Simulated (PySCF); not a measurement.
Consider C3H9FSeSi2.

```csv
atom,x (Å),y (Å),z (Å)
F,1.2217,1.3840,-0.3308
C,0.3450,0.3387,0.0297
Si,1.2732,-1.2900,-0.3320
Se,3.1667,-1.2877,0.9381
C,-1.0080,0.4804,-0.6903
C,-1.9574,0.3357,0.5132
Si,-0.5216,0.5951,1.7503
H,0.4795,-2.4285,0.1181
H,1.6304,-1.3748,-1.7472
H,3.4115,0.1161,0.7981
H,-1.1738,-0.2510,-1.4814
H,-1.0760,1.4756,-1.1286
H,-2.7740,1.0531,0.5135
H,-2.3984,-0.6583,0.5588
H,-0.3498,1.9526,2.2570
H,-0.2766,-0.4320,2.7570
```

Geometry: GFN2-xTB.

Computed with PySCF, CAM-B3LYP/def2-SVPD, SCF density, gas phase.

Question: What can the converged electron density and electron localisation function tell about the bonding?

Answer: C–C (1.54 Å): the density is about 1.6 e/Å³ at the midpoint; the ELF peaks at about 0.95 between the atoms; a shared electron pair.
C–Si (1.91 Å): the density is about 0.95 e/Å³ at the midpoint; the ELF peaks at about 1 between the atoms; localised, covalent bonding.
Si–Se (2.28 Å): ρ is about 0.73 e/Å³ halfway, with its minimum of 0.59 e/Å³ about 0.8 Å from Si; the ELF peaks at about 0.90 between the atoms: a covalent bond.
C–H (1.09 Å): ρ at the midpoint is about 2 e/Å³; the ELF climbs to about 1 towards the hydrogen, as it does in any bond to H (an ordinary covalent bond to hydrogen).

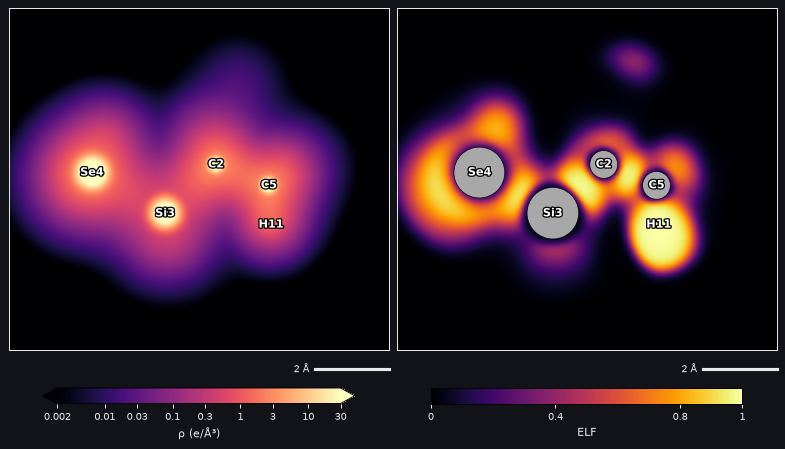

Computed electron density and electron localisation function on the plane of atoms Si3, C2 and C5, in this order. Grey discs cover the atomic cores in the ELF map. 

The TDDFT CAM-B3LYP/def2-SVPD run behind this (16 atoms in its input) took 58 s on one thread of Intel Xeon 6975P-C, with a peak memory of 1.2 GiB. The host was shared with other jobs.
